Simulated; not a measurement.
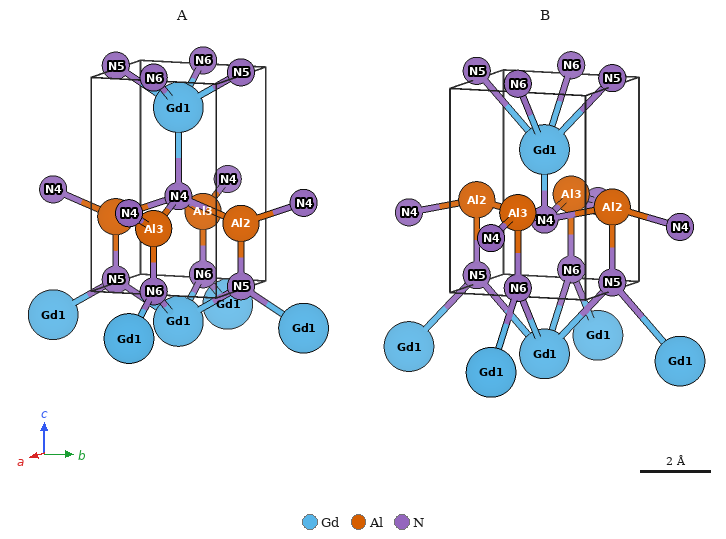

Two geometries of crystalline GdAl2N3 (a generated structure, set up in P4mm) (coarse preliminary run), drawn at one scale. One is the start of a relaxation, the other its converged end. A ball-and-stick model of the cell of the calculation, seen slightly off an axis.

Level of theory: DFT PBE, scalar-relativistic, plane waves, PAW. Set-up: plane-wave cutoff 420 eV; k-point mesh 4 × 4 × 4; occupations gaussian; smearing width 0.1 eV; collinear spin; cell and atoms relaxed; force threshold 0.04 eV/Å; at most 70 steps.

### Which of the two is the end point?

Structure A is the relaxed one. Gd1 moves most relative to the cell: 1.00 Å along +c. Largest moves by element: Gd 1.00 Å, Al 0.63 Å, N 0.56 Å. The volume changes by −10.7 %, with a = b 4.190 → 3.871 Å (−7.6 %), c 5.932 → 6.210 Å (+4.7 %). Near-neighbour distances that change, for instance: Gd1–Al2 2.614 → 3.796 Å, Gd1–N5 3.023 → 2.237 Å, Gd1–N4 2.035 → 2.571 Å, Al2–N5 2.189 → 1.823 Å. Among the angles between lasting bonds that change: N4–Al3–N6 77.3° → 109.8°, Gd1–N4–Al2 77.3° → 109.8°, N5–Gd1–N5 87.7° → 119.9°. The space group stays P4mm (No. 99). After 8 accepted moves (9 points after the start) the energy has fallen by 1693 meV per atom. The largest force component goes from 10 to 0.011 eV/Å. Pressure: 0.50 GPa at the start and −0.10 GPa at the end. At 1 point the geometry stayed and the basis and grid were re-selected for the new cell (energy shift of 0.8 meV per atom at most each time). The run may lie on a higher electronic state than the lowest, so the end point isn't shown to be the ground-state structure. The run took 4.1 min on 1 thread of Arm Neoverse V1, with other jobs on the host, peak memory 0.48 GiB.

Limits of the set-up: the k-point mesh may be coarse for a cell with partly filled bands.
